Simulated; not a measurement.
Geometry relaxation, with input and output: AlAsH4F2

System: AlAsH4F2.
Method: RKS SPW92 (LDA)/def2-SVP.

The input holds or restrains some coordinates.

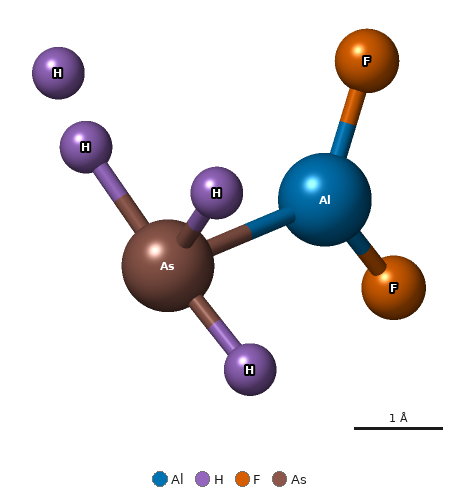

Fig. 1: The starting structure (ball-and-stick view, seen at a tilt). Sticks mark near contacts.

### Input
```yaml
crystal:
  periodic: [false, false, false]
  atoms:
    - { symbol: Al, position_ang: [0.146984, -1.278293, -0.316635] }
    - { symbol: H, position_ang: [-1.882665, 1.572072, -0.256345] }
    - { symbol: F, position_ang: [-0.400767, -1.343993, -1.876494] }
    - { symbol: F, position_ang: [0.52666, -2.722977, 0.394192] }
    - { symbol: H, position_ang: [-1.184801, 1.326915, 0.268222] }
    - { symbol: As, position_ang: [0.259232, 0.748932, 0.870657] }
    - { symbol: H, position_ang: [0.845355, 1.407736, -0.382884] }
    - { symbol: H, position_ang: [1.690003, 0.289607, 1.299288] }
basis:
  gaussian: { orbitals: def2-SVP }
hamiltonian:
  xc: lda
output:
  forces: true
relax:
  f_tol: 0.02
  max_steps: 50
  escape_saddle: false
  constraints: [{ distance: [0, 5] }, { distance: [4, 5] }]
scf:
  lower_state_search: "off"
```

Machine: 1 thread of Arm Neoverse V2, 24 GiB of memory available, shared host.

Launch command:
```bash
dft run input.yaml --threads 1 --pin off --max-ram 2560MiB --backend cpu --events-out ev --progress --plain --runs-dir out
```

### Output
```
The last accepted step is kept in [file] (removed where the run ends without a failure and the disk answers)
Engine: dft, aarch64-unknown-linux-gnu
Functional definition: SPW92
  exchange = slater_x
  correlation = pw_c
these checks for a lower state are left out or cut short: stability, starts, cluster_reference, orbital_swaps, neighbouring_geometries, increment
1084 factors; their error is unknown
mean field evaluation 1: about -72767.6563 eV, gradient 5.1e1 eV
mean field evaluation 2: about -72748.9005 eV, gradient 1.2e2 eV
mean field evaluation 4: about -72771.8929 eV, gradient 4.0e0 eV
mean field evaluation 8: about -72771.9462 eV, gradient 2.1e-1 eV
mean field evaluation 16: about -72771.8764 eV, gradient 2.2e-4 eV
mean field -72771.87638411 eV, -2674.3171305666 hartree, gradient 3.9e-6 eV, S^2 0.000000; 0 other end points of the search recorded, 0 dependent functions left out
the calculation of the forces begins
reference -72771.87642210 eV, -2674.3171319626 hartree; 34, 34 occupied and 64, 64 virtual orbitals, 1084 factors
relax step   1: F+E_penalty+E_count = -72771.87638411 eV  Δ(F+E_penalty+E_count) = +0.000e0 eV  max|allowed force component| = 1.019e0 eV/Å  Δτ_max = 0.0000 Å  (17 SCF iters, accepted)
  distance Al 0 - As 5 held at 2.352000 Å   reaction = -3.0230e-1 eV/Å
  distance H 4 - As 5 held at 1.668000 Å   reaction = -3.5663e0 eV/Å
these checks for a lower state are left out or cut short: stability, starts, cluster_reference, orbital_swaps, neighbouring_geometries, increment
1084 factors; their error is unknown
mean field -72771.91046889 eV, -2674.3183831591 hartree, gradient 2.2e-6 eV, S^2 0.000000; 0 other end points of the search recorded, 0 dependent functions left out
[... from here on the field's lines of each further geometry are left out, up to the last ...]
relax step   2: F+E_penalty+E_count = -72771.91046889 eV  Δ(F+E_penalty+E_count) = -3.408e-2 eV  max|allowed force component| = 3.747e-1 eV/Å  Δτ_max = 0.0861 Å  (19 SCF iters, accepted)
relax step   3: F+E_penalty+E_count = -72771.92834989 eV  Δ(F+E_penalty+E_count) = -1.788e-2 eV  max|allowed force component| = 1.396e-1 eV/Å  Δτ_max = 0.0531 Å  (18 SCF iters, accepted)
relax step   4: F+E_penalty+E_count = -72771.92864924 eV  Δ(F+E_penalty+E_count) = -2.993e-4 eV  max|allowed force component| = 1.311e-1 eV/Å  Δτ_max = 0.0026 Å  (13 SCF iters, accepted)
relax step   5: F+E_penalty+E_count = -72771.92938596 eV  Δ(F+E_penalty+E_count) = -7.367e-4 eV  max|allowed force component| = 3.288e-2 eV/Å  Δτ_max = 0.0256 Å  (20 SCF iters, accepted)
relax step   6: F+E_penalty+E_count = -72771.92991818 eV  Δ(F+E_penalty+E_count) = -5.322e-4 eV  max|allowed force component| = 2.668e-2 eV/Å  Δτ_max = 0.0377 Å  (19 SCF iters, accepted)
relax step   7: F+E_penalty+E_count = -72771.93048553 eV  Δ(F+E_penalty+E_count) = -5.674e-4 eV  max|allowed force component| = 1.701e-2 eV/Å  Δτ_max = 0.0504 Å  (19 SCF iters, accepted)
relax step   8: F+E_penalty+E_count = -72771.93066827 eV  Δ(F+E_penalty+E_count) = -1.827e-4 eV  max|allowed force component| = 7.745e-2 eV/Å  Δτ_max = 0.0671 Å  (18 SCF iters, accepted)
relax step   9: F+E_penalty+E_count = -72771.93083087 eV  Δ(F+E_penalty+E_count) = -1.626e-4 eV  max|allowed force component| = 4.551e-2 eV/Å  Δτ_max = 0.0069 Å  (21 SCF iters, accepted)
relax step  10: F+E_penalty+E_count = -72771.93099332 eV  Δ(F+E_penalty+E_count) = -1.624e-4 eV  max|allowed force component| = 2.631e-3 eV/Å  Δτ_max = 0.0201 Å  (19 SCF iters, accepted)
relax step  11: F+E_penalty+E_count = -72771.93118913 eV  Δ(F+E_penalty+E_count) = -1.958e-4 eV  max|allowed force component| = 1.475e-2 eV/Å  Δτ_max = 0.0597 Å  (19 SCF iters, accepted)
relax step  12: F+E_penalty+E_count = -72771.92877863 eV  Δ(F+E_penalty+E_count) = +2.410e-3 eV  max|allowed force component| = 2.358e-1 eV/Å  Δτ_max = 0.1581 Å  (17 SCF iters, rejected (line search))
relax step  13: F+E_penalty+E_count = -72771.93133012 eV  Δ(F+E_penalty+E_count) = -1.410e-4 eV  max|allowed force component| = 2.840e-2 eV/Å  Δτ_max = 0.0549 Å  (19 SCF iters, accepted)
the calculation of the forces begins
reference -72771.93141225 eV, -2674.3191528133 hartree; 34, 34 occupied and 64, 64 virtual orbitals, 1084 factors
relax step  14: F+E_penalty+E_count = -72771.93137423 eV  Δ(F+E_penalty+E_count) = -4.410e-5 eV  max|allowed force component| = 2.776e-2 eV/Å  Δτ_max = 0.0286 Å  (19 SCF iters, accepted)
  distance Al 0 - As 5 held at 2.352000 Å   reaction = -2.7213e-1 eV/Å
  distance H 4 - As 5 held at 1.668000 Å   reaction = -3.1781e0 eV/Å
these checks for a lower state are left out or cut short: stability, starts, cluster_reference, orbital_swaps, neighbouring_geometries, increment
1084 factors; their error is unknown
mean field -72771.93141014 eV, -2674.3191527358 hartree, gradient 2.5e-6 eV, S^2 0.000000; 0 other end points of the search recorded, 0 dependent functions left out
the calculation of the forces begins
reference -72771.93144818 eV, -2674.3191541337 hartree; 34, 34 occupied and 64, 64 virtual orbitals, 1084 factors
relax step  15: F+E_penalty+E_count = -72771.93141014 eV  Δ(F+E_penalty+E_count) = -3.591e-5 eV  max|allowed force component| = 1.307e-2 eV/Å  Δτ_max = 0.0110 Å  (20 SCF iters, accepted)
  distance Al 0 - As 5 held at 2.352000 Å   reaction = -2.6355e-1 eV/Å
  distance H 4 - As 5 held at 1.668000 Å   reaction = -3.1769e0 eV/Å
```

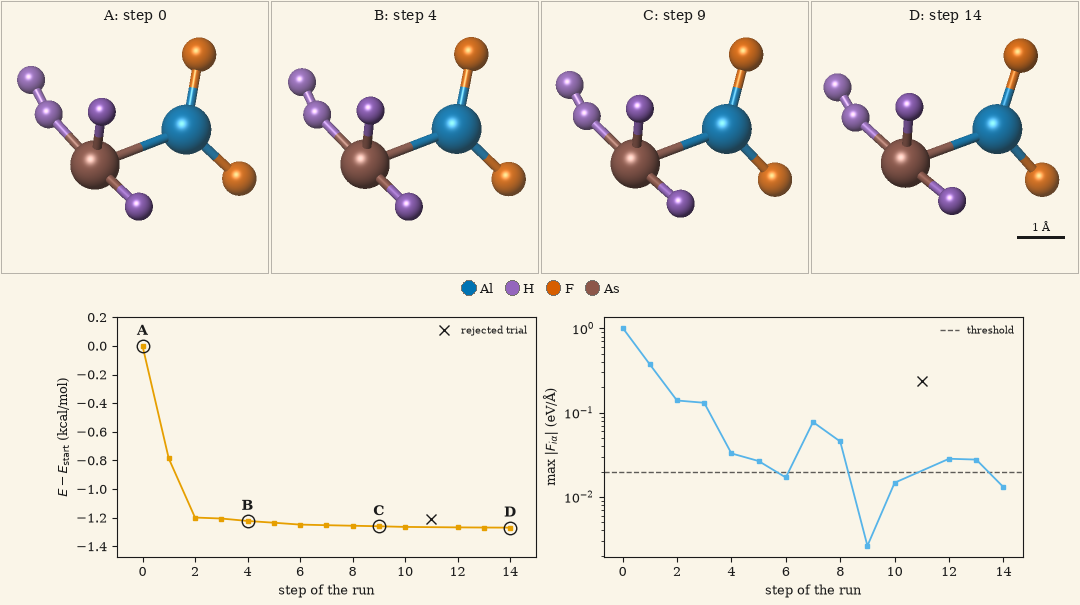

Fig. 2: Frames of the restrained relaxation (ball-and-stick view, seen at a tilt) above the curves, on which the letters mark them (the first geometry is step 0 here and step 1 in the log).

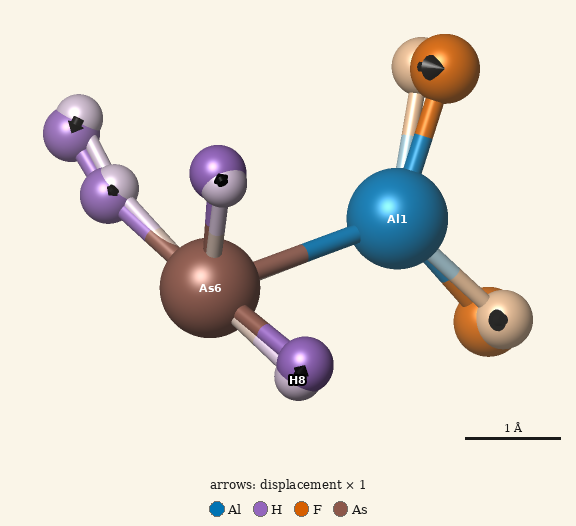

Fig. 3: Start (faint) and end (solid) with the displacements as black arrows, at true length (ball-and-stick view, seen at a tilt). The two geometries are laid on each other by the best rigid fit. The largest move after the best rigid fit is that of F3, 0.37 Å. By element the largest moves are F 0.37 Å, H 0.18 Å, As 0.04 Å, Al 0.02 Å. Among the contacts that change: H2–H5 0.907 → 0.835 Å, As6–H8 1.563 → 1.578 Å. Among the angles that change: Al1–As6–H5 94.3° → 97.7°, Al1–As6–H8 85.9° → 83.4°. Over 14 geometry steps the energy falls by 1.27 kcal/mol. The largest force component goes from 1 to 0.013 eV/Å. The line search rejected the trial step at point 11 (counted from 0) and went back. (Atoms are counted from 1 in the order of the input.)

```
Total energy: -72771.93144818 eV, -2674.3191541337 hartree
Atom 0 at     0.157036    -1.291049    -0.332806 Å, force    -0.014175    -0.233214    -0.133334 eV/Å
Atom 1 at    -1.889292     1.595795    -0.078503 Å, force     0.003932    -0.000654     0.003241 eV/Å
Atom 2 at    -0.055872    -1.403456    -1.969962 Å, force     0.002864    -0.000961     0.013069 eV/Å
Atom 3 at     0.281958    -2.718102     0.494433 Å, force    -0.000269     0.011045    -0.007447 eV/Å
Atom 4 at    -1.224351     1.349061     0.362655 Å, force    -2.831266     1.138047    -0.889893 eV/Å
Atom 5 at     0.261581     0.751498     0.828648 Å, force     2.839747    -0.913034     1.013480 eV/Å
Atom 6 at     0.735733     1.433169    -0.457653 Å, force    -0.000241    -0.001842     0.001857 eV/Å
Atom 7 at     1.733209     0.283083     1.153188 Å, force    -0.000592     0.000613    -0.000972 eV/Å
Dipole moment:     0.030977     0.348453     0.117329 e Å
Checks for a lower state left out: stability, starts, cluster_reference, orbital_swaps, neighbouring_geometries, increment
```

### Trajectory as extended XYZ (Å, eV, eV/Å), 15 frames, from step=1 to step=15
```
8
Properties=species:S:1:pos:R:3:forces:R:3 step=1 energy=-72771.87638
Al    0.1470   -1.2783   -0.3166   -0.0908  -0.2579  -0.1836
H    -1.8827    1.5721   -0.2563    1.0188  -0.3563   0.7398
F    -0.4008   -1.3440   -1.8765    0.0288  -0.0152   0.0101
F     0.5267   -2.7230    0.3942    0.0140   0.0327  -0.0001
H    -1.1848    1.3269    0.2682   -3.5988   1.3980  -1.7786
As    0.2592    0.7489    0.8707    2.5490  -0.7634   1.0976
H     0.8454    1.4077   -0.3829   -0.0546   0.0020  -0.0068
H     1.6900    0.2896    1.2993    0.1337  -0.0399   0.1216
8
Properties=species:S:1:pos:R:3:forces:R:3 step=2 energy=-72771.91047
Al    0.0783   -1.2821   -0.3236    0.2891  -0.3727  -0.3019
H    -1.8148    1.5784   -0.2037   -0.3747   0.1215  -0.3046
F    -0.3605   -1.3890   -1.9198   -0.0562   0.0233   0.1769
F     0.5554   -2.6948    0.3998   -0.1318   0.0677  -0.0238
H    -1.1961    1.3496    0.2774   -2.4448   1.0577  -0.8538
As    0.2476    0.7462    0.8551    2.7530  -0.8258   1.3720
H     0.8117    1.4008   -0.4103   -0.0108  -0.0166   0.0199
H     1.6784    0.2910    1.3250   -0.0236  -0.0551  -0.0847
8
Properties=species:S:1:pos:R:3:forces:R:3 step=3 energy=-72771.92835
Al    0.1300   -1.2706   -0.3286   -0.0047  -0.4200  -0.2009
H    -1.8326    1.5477   -0.2207    0.0195   0.0037  -0.0006
F    -0.3826   -1.3663   -1.9029    0.0388   0.0243   0.1291
F     0.5087   -2.7101    0.4039   -0.0384   0.1396  -0.0591
H    -1.1925    1.3316    0.2730   -2.7986   1.1107  -1.1375
As    0.2588    0.7552    0.8593    2.7391  -0.8581   1.2849
H     0.8213    1.4173   -0.4019    0.0044   0.0067   0.0107
H     1.6889    0.2951    1.3179    0.0398  -0.0069  -0.0266
8
Properties=species:S:1:pos:R:3:forces:R:3 step=4 energy=-72771.92865
Al    0.1298   -1.2715   -0.3274   -0.0032  -0.4059  -0.2010
H    -1.8323    1.5485   -0.2220    0.0256   0.0004   0.0062
F    -0.3821   -1.3648   -1.9018    0.0357   0.0207   0.1206
F     0.5089   -2.7110    0.4038   -0.0368   0.1311  -0.0543
H    -1.1927    1.3314    0.2726   -2.8025   1.1137  -1.1436
As    0.2580    0.7548    0.8600    2.7470  -0.8579   1.2854
H     0.8208    1.4177   -0.4006    0.0006   0.0053   0.0080
H     1.6896    0.2949    1.3154    0.0336  -0.0074  -0.0213
8
Properties=species:S:1:pos:R:3:forces:R:3 step=5 energy=-72771.92939
Al    0.1382   -1.2848   -0.3295   -0.0202  -0.2624  -0.1520
H    -1.8263    1.5689   -0.2226   -0.0006   0.0148   0.0140
F    -0.3713   -1.3744   -1.9013    0.0123  -0.0058   0.0193
F     0.5175   -2.7160    0.4092   -0.0090   0.0290  -0.0151
H    -1.1966    1.3540    0.2839   -2.7652   1.1383  -1.1245
As    0.2463    0.7436    0.8561    2.7887  -0.8999   1.2606
H     0.8070    1.4225   -0.3972   -0.0033  -0.0111   0.0121
H     1.6853    0.2862    1.3014   -0.0027  -0.0028  -0.0144
8
Properties=species:S:1:pos:R:3:forces:R:3 step=6 energy=-72771.92992
Al    0.1343   -1.2765   -0.3243   -0.0098  -0.2113  -0.1182
H    -1.8325    1.5558   -0.2123   -0.0010   0.0073   0.0084
F    -0.3396   -1.3546   -1.9062   -0.0055  -0.0134  -0.0234
F     0.4855   -2.7102    0.4194    0.0002  -0.0267   0.0046
H    -1.1975    1.3368    0.2846   -2.7824   1.1169  -1.1166
As    0.2535    0.7509    0.8621    2.7930  -0.8789   1.2271
H     0.7995    1.4101   -0.4088   -0.0012   0.0052   0.0210
H     1.6968    0.2876    1.2855    0.0067   0.0010  -0.0028
8
Properties=species:S:1:pos:R:3:forces:R:3 step=7 energy=-72771.93049
Al    0.1386   -1.2804   -0.3285   -0.0136  -0.2357  -0.1558
H    -1.8436    1.5670   -0.1888    0.0039   0.0051   0.0059
F    -0.2956   -1.3732   -1.9225    0.0057  -0.0019   0.0170
F     0.4548   -2.7121    0.4361   -0.0034  -0.0040  -0.0005
H    -1.2020    1.3401    0.2960   -2.7932   1.1266  -1.0738
As    0.2542    0.7490    0.8547    2.8008  -0.8927   1.2092
H     0.7912    1.4260   -0.4091    0.0002  -0.0001  -0.0006
H     1.7025    0.2836    1.2621   -0.0005   0.0026  -0.0012
8
Properties=species:S:1:pos:R:3:forces:R:3 step=8 energy=-72771.93067
Al    0.1444   -1.2838   -0.3325   -0.0199  -0.2798  -0.1872
H    -1.8570    1.5784   -0.1578    0.0118  -0.0045   0.0078
F    -0.2331   -1.3873   -1.9423    0.0207   0.0053   0.0774
F     0.4077   -2.7141    0.4579   -0.0095   0.0387  -0.0264
H    -1.2084    1.3397    0.3122   -2.8114   1.1366  -1.0250
As    0.2563    0.7478    0.8474    2.8225  -0.8961   1.1640
H     0.7773    1.4361   -0.4163   -0.0008  -0.0016  -0.0102
H     1.7128    0.2832    1.2314   -0.0133   0.0014  -0.0004
8
Properties=species:S:1:pos:R:3:forces:R:3 step=9 energy=-72771.93083
Al    0.1446   -1.2847   -0.3317   -0.0138  -0.2570  -0.1648
H    -1.8574    1.5814   -0.1549    0.0046  -0.0044   0.0044
F    -0.2265   -1.3855   -1.9421    0.0120   0.0004   0.0455
F     0.4059   -2.7148    0.4583   -0.0074   0.0199  -0.0167
H    -1.2096    1.3407    0.3145   -2.8060   1.1384  -1.0177
As    0.2559    0.7478    0.8467    2.8189  -0.8961   1.1552
H     0.7748    1.4319   -0.4205   -0.0003  -0.0008  -0.0044
H     1.7123    0.2831    1.2297   -0.0079  -0.0003  -0.0015
8
Properties=species:S:1:pos:R:3:forces:R:3 step=10 energy=-72771.93099
Al    0.1462   -1.2849   -0.3309   -0.0121  -0.2358  -0.1370
H    -1.8615    1.5796   -0.1463    0.0002   0.0010   0.0015
F    -0.2065   -1.3851   -1.9440    0.0021   0.0002   0.0011
F     0.3892   -2.7165    0.4605   -0.0012   0.0001   0.0007
H    -1.2109    1.3425    0.3209   -2.8068   1.1327  -1.0012
As    0.2575    0.7493    0.8444    2.8176  -0.8978   1.1384
H     0.7708    1.4297   -0.4273    0.0003   0.0002  -0.0008
H     1.7152    0.2854    1.2227    0.0000  -0.0007  -0.0026
8
Properties=species:S:1:pos:R:3:forces:R:3 step=11 energy=-72771.93119
Al    0.1480   -1.2875   -0.3299   -0.0014  -0.2429  -0.1460
H    -1.8722    1.5863   -0.1204    0.0007  -0.0005   0.0020
F    -0.1479   -1.3897   -1.9548   -0.0001  -0.0006   0.0147
F     0.3496   -2.7193    0.4736   -0.0065   0.0127  -0.0038
H    -1.2162    1.3453    0.3370   -2.8166   1.1357  -0.9591
As    0.2593    0.7507    0.8387    2.8228  -0.8990   1.0896
H     0.7572    1.4290   -0.4407   -0.0018  -0.0030   0.0045
H     1.7222    0.2852    1.1965    0.0028  -0.0025  -0.0020
8
Properties=species:S:1:pos:R:3:forces:R:3 step=12 energy=-72771.92878 accepted=F
Al    0.1709   -1.2921   -0.3320   -0.0771  -0.4343  -0.2106
H    -1.9008    1.5994   -0.0503    0.0286  -0.0170   0.0233
F     0.0072   -1.4020   -1.9823    0.0407  -0.0021   0.2358
F     0.2244   -2.7236    0.5112    0.0099   0.2192  -0.1461
H    -1.2311    1.3444    0.3814   -2.8652   1.1395  -0.8622
As    0.2652    0.7545    0.8232    2.8749  -0.9021   0.9284
H     0.7196    1.4308   -0.4752   -0.0065  -0.0081   0.0308
H     1.7446    0.2885    1.1240   -0.0054   0.0048   0.0006
8
Properties=species:S:1:pos:R:3:forces:R:3 step=13 energy=-72771.93133
Al    0.1535   -1.2899   -0.3310   -0.0110  -0.2392  -0.1484
H    -1.8829    1.5927   -0.0960    0.0041   0.0005   0.0037
F    -0.0943   -1.3965   -1.9641    0.0041  -0.0034   0.0284
F     0.3122   -2.7191    0.4872   -0.0041   0.0177  -0.0118
H    -1.2212    1.3489    0.3517   -2.8252   1.1386  -0.9200
As    0.2597    0.7511    0.8330    2.8351  -0.9097   1.0399
H     0.7453    1.4308   -0.4504   -0.0055  -0.0040   0.0054
H     1.7276    0.2820    1.1697    0.0025  -0.0005   0.0029
8
Properties=species:S:1:pos:R:3:forces:R:3 step=14 energy=-72771.93137
Al    0.1565   -1.2910   -0.3323   -0.0146  -0.2459  -0.1408
H    -1.8872    1.5961   -0.0830    0.0025  -0.0025   0.0031
F    -0.0664   -1.4009   -1.9688    0.0049  -0.0017   0.0278
F     0.2900   -2.7192    0.4923   -0.0018   0.0227  -0.0152
H    -1.2238    1.3485    0.3601   -2.8288   1.1395  -0.8979
As    0.2611    0.7512    0.8297    2.8405  -0.9091   1.0189
H     0.7379    1.4310   -0.4569   -0.0016  -0.0020   0.0063
H     1.7320    0.2843    1.1589   -0.0011  -0.0011  -0.0022
8
Properties=species:S:1:pos:R:3:forces:R:3 step=15 energy=-72771.93141
Al    0.1570   -1.2910   -0.3328   -0.0142  -0.2332  -0.1333
H    -1.8893    1.5958   -0.0785    0.0039  -0.0007   0.0032
F    -0.0559   -1.4035   -1.9700    0.0029  -0.0010   0.0131
F     0.2820   -2.7181    0.4944   -0.0003   0.0110  -0.0074
H    -1.2244    1.3491    0.3627   -2.8313   1.1380  -0.8899
As    0.2616    0.7515    0.8286    2.8397  -0.9130   1.0135
H     0.7357    1.4332   -0.4577   -0.0002  -0.0018   0.0019
H     1.7332    0.2831    1.1532   -0.0006   0.0006  -0.0010
```

### Key numbers

| quantity | value |
| --- | --- |
| outcome | converged under the restraints of the input |
| total energy | −72771.9314 eV |
| mean-field energy | −72771.9314 eV |
| largest force (length of the vector) at the end, held atoms and coordinates included | 3.179 eV/Å |
| wall time | 19 s |
| peak memory | 0.12 GiB |
